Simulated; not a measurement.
## Surface bands of Si(111)-(1x1)-Bi, H3 site, H below

Wanted: the surface levels of Si(111)-(1x1)-Bi, H3 site, H below, and its levels against the vacuum.

Method: plane-wave DFT, PBEsol, built-in PAW, in the first sound run; inputs show where later runs differ.

## Step 1: The starting structure

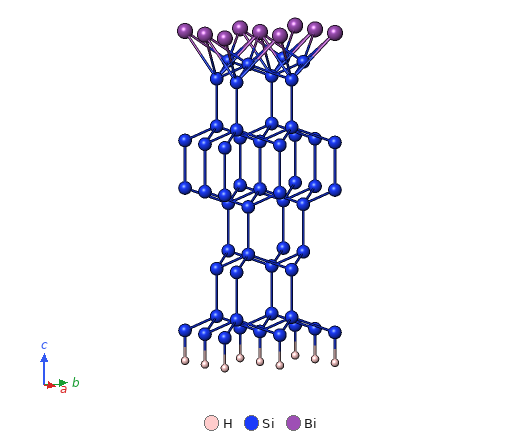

The cell as given, from the side, with the c axis up (hydrogen pink, silicon blue, bismuth purple). 2×2×1 cells are drawn. Some periodic images of atoms are drawn too.

The cell holds 12 atoms: 1 H, 10 Si and 1 Bi. Its edges and angles: a = 3.840 Å, b = 3.840 Å, c = 34.324 Å, α = 90.0°, β = 90.0°, γ = 120.0°. Vacuum lies along c.

## Step 2: Relaxation

The structure is relaxed first, because levels and dipoles at a surface follow the positions of the outer atoms.

input.yaml

```yaml
crystal:
  lattice:
    - [3.83958982, 0.0, 0.0]
    - [-1.91979491, 3.32518233, 0.0]
    - [0.0, 0.0, 34.3238008372]
  atoms:
    - { symbol: H, position: [0.0, 0.0, 0.2622087234] }
    - { symbol: Si, position: [0.0, 0.0, 0.3059101773] }
    - { symbol: Si, position: [0.66666667, 0.33333333, 0.3287442741] }
    - { symbol: Si, position: [0.66666667, 0.33333333, 0.3972465645] }
    - { symbol: Si, position: [0.33333333, 0.66666667, 0.4200806612] }
    - { symbol: Si, position: [0.33333333, 0.66666667, 0.4885829516] }
    - { symbol: Si, position: [0.0, 0.0, 0.5114170484] }
    - { symbol: Si, position: [0.0, 0.0, 0.5799193388] }
    - { symbol: Si, position: [0.66666667, 0.33333333, 0.6027534355] }
    - { symbol: Si, position: [0.66666667, 0.33333333, 0.6712557259] }
    - { symbol: Si, position: [0.33333333, 0.66666667, 0.6940898227] }
    - { symbol: Bi, position: [0.0, 0.0, 0.7377912766] }
kpoints:
  mp_grid: { grid: [12, 12, 1] }
hamiltonian:
  xc: pbesol
scf:
  occupations: { method: fermi_dirac, width: 0.1 }
  convergence: { dr2_threshold: 1.0e-08 }
efield:
  axis: 3
  dipole_correction: true
  ramp_position: 0.97
  ramp_width: 0.06
relax:
  f_tol: 0.01
  max_steps: 60
  constraints: [{ sites: [1, 2, 3, 4] }]
output:
  write_potential: true
  write_density: true
  volumetric_format: npy
```

The run is started by

```bash
$ dft run input.yaml --threads 4 --pin off --max-ram 6144MiB --backend cpu --events-out ev --progress --plain --runs-dir out
```

Numbers of over 12 decimals in the logs are rounded to 6 here.

The log of the run:

```text
Engine: dft, aarch64-unknown-linux-gnu
Pseudopotentials: kind: paw
Pseudopotential: H, paw, valence charge 1, recommended cutoff 420 eV (normal), H.paw
Pseudopotential: Si, paw, valence charge 4, recommended cutoff 420 eV (normal), Si.paw
Pseudopotential: Bi, paw, valence charge 15, recommended cutoff 420 eV (normal), Bi.paw
Functional definition: PBEsol
  exchange = pbesol_x
  correlation = pbesol_c
Crystal: 12 atoms, lattice volume = 438.224 Å³
Basis set: ecut = 420 eV, 8539 PW (Γ), exchange–correlation on 54×54×480 points (8 copies of the dense FFT grid, shifted against one another)
Bands: 40, of which v1, the nominal top of the filled ones, is band 28 counted from 1 (27 counted from 0)
Symmetry: 6 space group operations
Space group: P3m1 (ITA 156), of the structure as read, at distance tolerance 7.6e-5 Å
k-points: 19 of 144 (time reversal used)
Non-local potential: H, projectors of the file, l = 0: 2, l = 1: 1
Non-local potential: Si, projectors of the file, l = 0: 2, l = 1: 2, l = 2: 2
Non-local potential: Bi, projectors of the file, l = 0: 2, l = 1: 2, l = 2: 2, l = 3: 2
PAW form: soft (Blöchl's): semilocal exchange-correlation on the pseudo side does not see the compensation charge
PAW frozen core: Si, regenerated for the run's functional, and the local potential with it (the file was generated under x = pbe(κ = 0.804, μ = 0.219515), c = pbe(β = 0.066725))
PAW frozen core: Bi, regenerated for the run's functional, and the local potential with it (the file was generated under x = pbe(κ = 0.804, μ = 0.219515), c = pbe(β = 0.066725))
PAW one-centre angular grid: H, 110 points (default); XC on 64 Gauss nodes
PAW one-centre angular grid: Si, 110 points (default); XC on 64 Gauss nodes
PAW one-centre angular grid: Bi, 590 points (default); XC on 64 Gauss nodes
Initial density: superposition of atomic densities (neutral atoms: chi_scale 0, normalization atom), corrected by the library's trained network
Initial wavefunctions: pseudopotential atomic-orbital guess
Functional: x = pbesol(κ = 0.804, μ = 0.123457), c = pbesol(β = 0.046)
SCF iter   1: F=—  HF=-18470.535575 eV  |F-HF|=—  |Δ(HF+E_count)|=         —  Δρ=3.10e-3  dr2=3.11e-1  ethr=1.77e-3  p=0.018 e·Å  D=7.58e-3 V/Å  ΔV_dip=-0.26 eV  dr2_dipole=2.43e-2  V_vac-E_F(+/−)=3.66/3.92 eV  ⟨swp⟩=10.7  Hψ=4767  notcnv=0  defer=1
efield: sawtooth ramp at fractional position 0.9700 (set: `efield.ramp_position`, or a place that a band, a saddle search or an elastic batch's reference lends), width 0.0600; the density the first Hamiltonian is built on has a dipole p = 0.018 e·Å; the dipole correction subtracts the counter field D = 7.58e-3 V/Å, which shifts the + side's vacuum level by -0.26 eV against the − side's; the planar-averaged density in the ramp window peaks in size at 2.3e-6 e/Å³
preconditioner: auto → LDOS  [insulator: Δε(μ)=0.232 eV  Ē_g=7.943 eV  σ=0.100 eV  W_gap=0.52  n_scr=50 (ndim 8)  ℏωp=12.0 eV  f_vac=0.441  D(μ)=1.37/eV (n_scr^D=8)  ε∞_Penn≈3.3  β→1.0]
SCF iter   2: F=—  HF=-18470.613870 eV  |F-HF|=—  |Δ(HF+E_count)|=   7.83e-2  Δρ=3.83e-3  dr2=9.23e-1  ethr=5.55e-4  p=0.092 e·Å  D=3.78e-2 V/Å  ΔV_dip=-1.30 eV  dr2_dipole=2.74e-1  V_vac-E_F(+/−)=4.29/5.59 eV  ⟨swp⟩=4.3  Hψ=1912  notcnv=0  defer=17  recentre
SCF iter   3: F=—  HF=-18470.505609 eV  |F-HF|=—  |Δ(HF+E_count)|=   1.08e-1  Δρ=1.29e-3  dr2=6.02e-2  ethr=5.55e-4  p=0.009 e·Å  D=3.75e-3 V/Å  ΔV_dip=-0.13 eV  dr2_dipole=9.60e-3  V_vac-E_F(+/−)=4.00/4.13 eV  ⟨swp⟩=3.7  Hψ=1892  notcnv=0  defer=19
SCF iter   4: F=—  HF=-18470.498806 eV  |F-HF|=—  |Δ(HF+E_count)|=   6.80e-3  Δρ=3.74e-4  dr2=5.93e-3  ethr=1.08e-4  p=0.018 e·Å  D=7.31e-3 V/Å  ΔV_dip=-0.25 eV  dr2_dipole=6.71e-4  V_vac-E_F(+/−)=4.20/4.45 eV  ⟨swp⟩=1.8  Hψ=984  notcnv=0  defer=18
SCF iter   5: F=—  HF=-18470.498203 eV  |F-HF|=—  |Δ(HF+E_count)|=   6.03e-4  Δρ=1.81e-4  dr2=6.60e-4  ethr=1.06e-5  p=0.015 e·Å  D=6.17e-3 V/Å  ΔV_dip=-0.21 eV  dr2_dipole=5.52e-5  V_vac-E_F(+/−)=4.24/4.45 eV  ⟨swp⟩=2.0  Hψ=1009  notcnv=0  defer=19
SCF iter   6: F=—  HF=-18470.498152 eV  |F-HF|=—  |Δ(HF+E_count)|=   5.03e-5  Δρ=8.05e-5  dr2=5.08e-5  ethr=1.18e-6  p=0.014 e·Å  D=5.83e-3 V/Å  ΔV_dip=-0.20 eV  dr2_dipole=1.04e-6  V_vac-E_F(+/−)=4.27/4.47 eV  ⟨swp⟩=2.1  Hψ=1135  notcnv=0  defer=19
SCF iter   7: F=—  HF=-18470.498259 eV  |F-HF|=—  |Δ(HF+E_count)|=   1.07e-4  Δρ=2.70e-5  dr2=7.43e-6  ethr=9.07e-8  p=0.014 e·Å  D=5.59e-3 V/Å  ΔV_dip=-0.19 eV  dr2_dipole=6.17e-7  V_vac-E_F(+/−)=4.28/4.47 eV  ⟨swp⟩=2.1  Hψ=1090  notcnv=0  defer=19
SCF iter   8: F=—  HF=-18470.498307 eV  |F-HF|=—  |Δ(HF+E_count)|=   4.76e-5  Δρ=8.69e-6  dr2=9.97e-7  ethr=1.33e-8  p=0.013 e·Å  D=5.51e-3 V/Å  ΔV_dip=-0.19 eV  dr2_dipole=5.91e-7  V_vac-E_F(+/−)=4.28/4.47 eV  ⟨swp⟩=2.3  Hψ=1094  notcnv=0  defer=20
SCF iter   9: F=—  HF=-18470.498307 eV  |F-HF|=—  |Δ(HF+E_count)|=   3.84e-7  Δρ=2.69e-6  dr2=1.47e-7  ethr=1.78e-9  p=0.013 e·Å  D=5.47e-3 V/Å  ΔV_dip=-0.19 eV  dr2_dipole=8.37e-8  V_vac-E_F(+/−)=4.28/4.47 eV  ⟨swp⟩=2.4  Hψ=1192  notcnv=0  defer=20
SCF iter  10: F=—  HF=-18470.498307 eV  |F-HF|=—  |Δ(HF+E_count)|=   1.33e-7  Δρ=7.10e-7  dr2=1.25e-8  ethr=2.63e-10  p=0.013 e·Å  D=5.47e-3 V/Å  ΔV_dip=-0.19 eV  dr2_dipole=1.01e-8  V_vac-E_F(+/−)=4.28/4.47 eV  ⟨swp⟩=2.6  Hψ=1166  notcnv=0  defer=20
SCF iter  11: F=-18470.498307 eV  HF=-18470.498307 eV  |F-HF|=3.28e-9  |Δ(HF+E_count)|=   6.14e-9  Δρ=2.38e-7  dr2=4.96e-10  ethr=1.79e-11  p=0.013 e·Å  D=5.46e-3 V/Å  ΔV_dip=-0.19 eV  dr2_dipole=1.67e-10  V_vac-E_F(+/−)=4.28/4.47 eV  ⟨swp⟩=9.9  Hψ=5119  notcnv=0
SCF 1 converged in 11 iterations: F = -18470.498307 eV  dr2 = 4.96e-10
  greatest PAW one-centre occupation: 0.988 electrons in one spin orbital (limit 2), on the Bi atom at site 11 (counted from 0), in its partial waves of l = 2
relax step   1: F+E_penalty+E_count = -18470.49830719 eV  Δ(F+E_penalty+E_count) = +0.000e0 eV  max|allowed force component| = 2.564e0 eV/Å  Δτ_max = 0.0000 Å  (11 SCF iters, accepted)
Initial density: handed on by an earlier stage of this run
Initial wavefunctions: those handed on with the density
iter 1 solved again at ethr=1.89e-4 eV; its pass at ethr=3.10e-3 eV (dr2=1.06e-1 eV) is discarded
SCF iter   1: F=—  HF=-18471.026782 eV  |F-HF|=—  |Δ(HF+E_count)|=         —  Δρ=3.03e-3  dr2=1.06e-1  ethr=1.89e-4  p=0.013 e·Å  D=5.46e-3 V/Å  ΔV_dip=-0.19 eV  dr2_dipole=1.04e-2  V_vac-E_F(+/−)=4.30/4.49 eV  ⟨swp⟩=1.8  Hψ=3678  notcnv=0  defer=20
[...]
SCF 3 converged in 9 iterations: F = -18471.266482 eV  dr2 = 9.86e-9
relax step   3: F+E_penalty+E_count = -18471.26648220 eV  Δ(F+E_penalty+E_count) = -2.566e-1 eV  max|allowed force component| = 6.623e-1 eV/Å  Δτ_max = 0.2000 Å  (9 SCF iters, accepted)
[...]
relax step   4: F+E_penalty+E_count = -18471.34121814 eV  Δ(F+E_penalty+E_count) = -7.474e-2 eV  max|allowed force component| = 1.591e-1 eV/Å  Δτ_max = 0.1946 Å  (10 SCF iters, accepted)
[...]
relax step   5: F+E_penalty+E_count = -18471.35524207 eV  Δ(F+E_penalty+E_count) = -1.402e-2 eV  max|allowed force component| = 6.553e-2 eV/Å  Δτ_max = 0.1365 Å  (10 SCF iters, accepted)
[...]
relax step   6: F+E_penalty+E_count = -18471.35594911 eV  Δ(F+E_penalty+E_count) = -7.070e-4 eV  max|allowed force component| = 1.295e-2 eV/Å  Δτ_max = 0.0194 Å  (8 SCF iters, accepted)
SCF iter   1: F=—  HF=-18471.355797 eV  |F-HF|=—  |Δ(HF+E_count)|=         —  Δρ=2.23e-5  dr2=6.83e-6  ethr=4.13e-8  p=0.009 e·Å  D=3.61e-3 V/Å  ΔV_dip=-0.12 eV  dr2_dipole=1.29e-6  V_vac-E_F(+/−)=4.45/4.58 eV  ⟨swp⟩=2.9  Hψ=1539  notcnv=0  defer=24
efield: sawtooth ramp at fractional position 0.9700 (set: `efield.ramp_position`, or a place that a band, a saddle search or an elastic batch's reference lends), width 0.0600; the density the first Hamiltonian is built on has a dipole p = 0.009 e·Å; the dipole correction subtracts the counter field D = 3.61e-3 V/Å, which shifts the + side's vacuum level by -0.12 eV against the − side's; the planar-averaged density in the ramp window peaks in size at 2.6e-6 e/Å³
preconditioner: auto → LDOS  [metal: Δε(μ)=0.072 eV  Ē_g=7.770 eV  σ=0.100 eV  W_gap=0.18  n_scr=50 (ndim 8)  ℏωp=12.0 eV  f_vac=0.417  D(μ)=2.10/eV (n_scr^D=10)  β→1.0]
SCF iter   2: F=—  HF=-18471.355959 eV  |F-HF|=—  |Δ(HF+E_count)|=   1.63e-4  Δρ=9.11e-6  dr2=2.02e-6  ethr=1.22e-8  p=0.009 e·Å  D=3.59e-3 V/Å  ΔV_dip=-0.12 eV  dr2_dipole=1.58e-8  V_vac-E_F(+/−)=4.45/4.58 eV  ⟨swp⟩=2.5  Hψ=1353  notcnv=0  defer=24
SCF iter   3: F=—  HF=-18471.355959 eV  |F-HF|=—  |Δ(HF+E_count)|=   8.59e-8  Δρ=6.25e-6  dr2=2.15e-6  ethr=3.60e-9  p=0.009 e·Å  D=3.64e-3 V/Å  ΔV_dip=-0.13 eV  dr2_dipole=1.27e-7  V_vac-E_F(+/−)=4.45/4.58 eV  ⟨swp⟩=2.5  Hψ=1219  notcnv=0  defer=24
SCF iter   4: F=—  HF=-18471.355959 eV  |F-HF|=—  |Δ(HF+E_count)|=   2.60e-7  Δρ=2.59e-6  dr2=1.80e-7  ethr=3.60e-9  p=0.009 e·Å  D=3.61e-3 V/Å  ΔV_dip=-0.12 eV  dr2_dipole=1.22e-9  V_vac-E_F(+/−)=4.45/4.58 eV  ⟨swp⟩=1.8  Hψ=787  notcnv=0  defer=24
SCF iter   5: F=—  HF=-18471.355959 eV  |F-HF|=—  |Δ(HF+E_count)|=   1.08e-8  Δρ=1.16e-6  dr2=5.24e-8  ethr=3.22e-10  p=0.009 e·Å  D=3.61e-3 V/Å  ΔV_dip=-0.12 eV  dr2_dipole=4.08e-10  V_vac-E_F(+/−)=4.46/4.58 eV  ⟨swp⟩=2.1  Hψ=1001  notcnv=0  defer=24
SCF iter   6: F=-18471.355959 eV  HF=-18471.355959 eV  |F-HF|=2.79e-9  |Δ(HF+E_count)|=   5.74e-9  Δρ=4.71e-7  dr2=2.41e-9  ethr=1.79e-11  p=0.009 e·Å  D=3.61e-3 V/Å  ΔV_dip=-0.12 eV  dr2_dipole=1.57e-10  V_vac-E_F(+/−)=4.46/4.58 eV  ⟨swp⟩=8.5  Hψ=5360  notcnv=0
SCF 7 converged in 6 iterations: F = -18471.355959 eV  dr2 = 2.41e-9
relax step   7: F+E_penalty+E_count = -18471.35595891 eV  Δ(F+E_penalty+E_count) = -9.805e-6 eV  max|allowed force component| = 6.481e-4 eV/Å  Δτ_max = 0.0014 Å  (6 SCF iters, accepted)
NSCF: frozen V_eff on 19 k-points
the band table was solved once a step of the walk had ended and its energy, with any forces and stress, was formed, with the checks that follow a solve (4071 applications of the Hamiltonian). They found nothing against the state; the energy, forces and stress were not computed again (output.eigenvalues in the input reference)
WARN: The output density's exchange-correlation potential varies sharply where the density is thin. Do not read a vacuum level from v_tot or v_xc, or from such a field of the output density. On a cell that repeats whose density bears no net charge and no dipole along the vacuum's axis use v_es (v_loc + v_h of the components); under efield.dipole_correction with no amplitude use v_es + v_field, which holds any externa [...]
SCF converged after 6 iterations
Free energy (F): -18471.355959 eV
Harris-Foulkes:  -18471.355959 eV  (|F-HF|=2.79e-9)
Internal energy: -18471.289834 eV  (E = F + TS)
E sigma→0 (E₀):  -18471.322897 eV
Entropy (-TS):   -0.066124 eV (-5.510 meV/atom)
Fermi energy:    1.542584 eV
Dipole field:    D = 0.003618 V/Å  (p = 0.008762 e·Å, saw-weighted, corrected)
Work function:   Φ+ = 4.4548 eV   Φ− = 4.5790 eV
Levels:          The Fermi level and band energies are counted from a zero that moves with the ramp; work functions are not
--- Per-component energies (eV) ---
  E_band       = -374.698600
  E_kinetic    = 714.808911
  E_local      = -26437.854580  (includes V_loc(G=0)·N_el)
  E_nonlocal   = 823.028450
  E_hartree    = 12729.359416
  E_xc         = -703.400104
  E_vxc        = -620.583653  (∫ρ·V_xc dr)
  E_paw        = -15499.089613  (= ΣΔE_a)
  E_vpaw       = -312.361792  (= ΣTr[D̂ρ^β])
  E_aug_tail   = -0.001582  (compensation charges beyond the density's cutoff)
  E_efield     = 0.000016  (sawtooth field / dipole correction)
  E_vefield    = -0.456318  (∫n·V_field dr)
  E_ewald      = 9901.453893
  E_core_change = 0.405359  (= ΣΔE_core)
  E_smearing   = -0.066124  (= −TS)
  E_closure    = 0.000000  (closes the sum)
  Σ components = -18471.355959   (vs F -18471.355959, Δ=0.00e0)
--- Forces (eV/Å), atoms counted from 1 ---
  atom   1  H      0.00000000     0.00000000    -0.00002363
  atom   2  Si     0.00000000    -0.00000000     0.16580477
  atom   3  Si     0.00000000     0.00000000    -0.13128325
  atom   4  Si     0.00000000    -0.00000000    -0.06011845
  atom   5  Si     0.00000000     0.00000000     0.02600280
  atom   6  Si     0.00000000    -0.00000000    -0.00020934
  atom   7  Si     0.00000000     0.00000000     0.00025573
  atom   8  Si     0.00000000    -0.00000000    -0.00022199
  atom   9  Si     0.00000000     0.00000000    -0.00050173
  atom  10  Si     0.00000000    -0.00000000     0.00064815
  atom  11  Si     0.00000000     0.00000000    -0.00036919
  atom  12  Bi     0.00000000     0.00000000     0.00000052
  max |Σ_I F_I| component: 1.56e-5 eV/Å
--- Band table (eV; the first three rows and the last of 19) ---
  k-point 0: bands = [... 24 lower, 1.2211, 1.4665, 1.4665, 3.1034, 3.2995, 3.3503, 3.3503, 3.4857, ... 8 higher]
  k-point 1: bands = [... 24 lower, 1.0436, 1.0808, 1.3583, 2.5100, 3.4597, 3.6108, 3.7706, 3.8591, ... 8 higher]
  k-point 2: bands = [... 24 lower, 0.7405, 0.8466, 1.0724, 1.5003, 3.3218, 3.4907, 3.5657, 3.8150, ... 8 higher]
  k-point 18: bands = [... 24 lower, -0.9057, -0.8943, -0.8437, 0.2217, 1.7703, 2.5751, 3.5751, 3.6222, ... 8 higher]
--- Relaxed structure (7 steps of the walk, 7 accepted, 0 SCFs on fresh bases) ---
  F+E_penalty+E_count = -18471.35595891 eV   max|allowed force component| = 6.481e-4 eV/Å
  atoms:
    - { symbol: H, position: [-2.983595137278469e-17, 9.171457715789025e-18, 0.261998] }
    - { symbol: Si, position: [-2.9554548432830617e-17, 9.251858555775899e-18, 0.3059101773] }
    - { symbol: Si, position: [0.666667, 0.333333, 0.3287442741] }
    - { symbol: Si, position: [0.666667, 0.333333, 0.3972465645] }
    - { symbol: Si, position: [0.333333, 0.666667, 0.4200806612] }
    - { symbol: Si, position: [0.333333, 0.666667, 0.488598] }
    - { symbol: Si, position: [-2.939806843654196e-17, 9.296567126144087e-18, 0.511534] }
    - { symbol: Si, position: [-2.93681526277159e-17, 9.30511450009439e-18, 0.580059] }
    - { symbol: Si, position: [0.666667, 0.333333, 0.602953] }
    - { symbol: Si, position: [0.666667, 0.333333, 0.671458] }
    - { symbol: Si, position: [0.333333, 0.666667, 0.698468] }
    - { symbol: Bi, position: [-5.384763906940022e-19, 1.7542164853529215e-17, 0.759493] }
```

It took 1.9 min on 4 threads of Arm Neoverse N1, shared host; peak memory 0.94 GiB; 7.4 min of CPU time.

Step by step:

```
step  energy less that of the first step (eV)  largest force component (eV/Å)
   1                                   0.0000                          2.5644
   2                                  -0.5115                          1.4880
   3                                  -0.7682                          0.6623
   4                                  -0.8429                          0.1591
   5                                  -0.8569                          0.0655
   6                                  -0.8576                          0.0129
   7                                  -0.8577                          0.0006
```

Forces are held to the 6 operations that the run works with; a distortion that breaks them can't arise in this run.

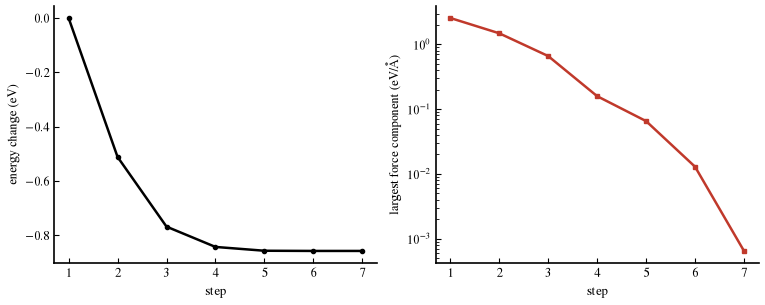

Energy and largest force along the relaxation.

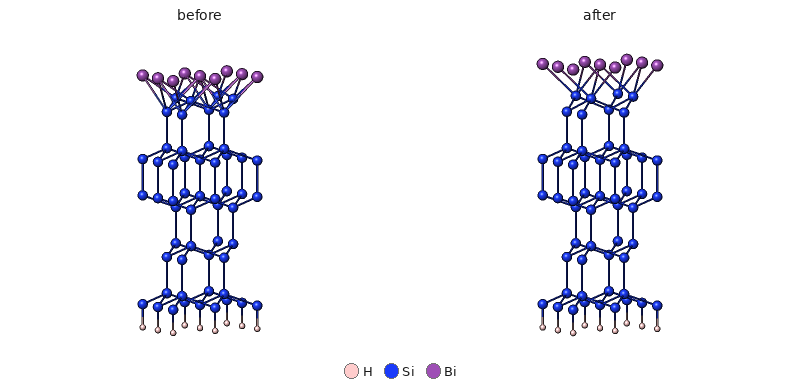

The structure before and after the relaxation, drawn at the same scale. Bonds to atoms that aren't drawn are left out.

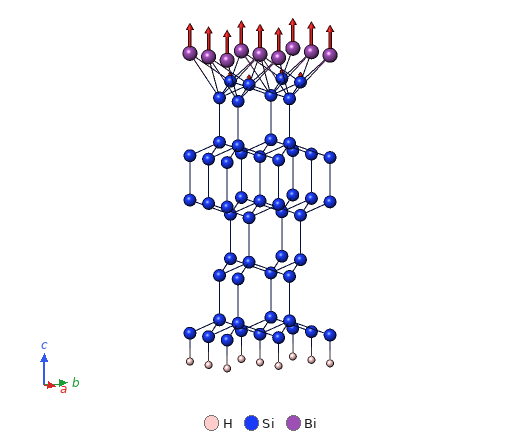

Displacements in the relaxation, exaggerated; the longest in the cell stands for 0.74 Å. 2×2×1 cells are drawn. Some periodic images of atoms are drawn too.

The atoms that moved most (Å):

```
atom     dx     dy      dz  length
Bi12  0.000  0.000   0.745   0.745
Si11  0.000  0.000   0.150   0.150
  H1  0.000  0.000  -0.007   0.007
Si10  0.000  0.000   0.007   0.007
 Si9  0.000  0.000   0.007   0.007
```

This step gave:

```yaml
energy_at_zero_smearing: -18471.3229 eV
work_function_upper_face: 4.455 eV
work_function_lower_face: 4.579 eV
dipole_along_the_normal: 0.008762 e·Å
step_between_the_vacuum_levels: -0.1242 eV
```

The relaxation took 7 steps and lowered the energy by 0.86 eV; the largest force on the free atoms ends at 6.5e-4 eV/Å.

The work function of the upper face is 4.45 eV.

[end of part 1 of 3]

[Logs are printed without paths, hosts, clocks, repeated set-up lines and the standing remarks that a program may print on its own settings, such as how far it seeks lower states.]

[Hosts, paths, dates, database ids (printed as entryN), source tags and the programs' standing remarks are cut or masked in the printed files.]

[Maps of the electrostatic potential energy from the program leave out the sawtooth potential of an applied field or a dipole correction, so their vacuum need not be flat; planar profiles and work functions include it.]
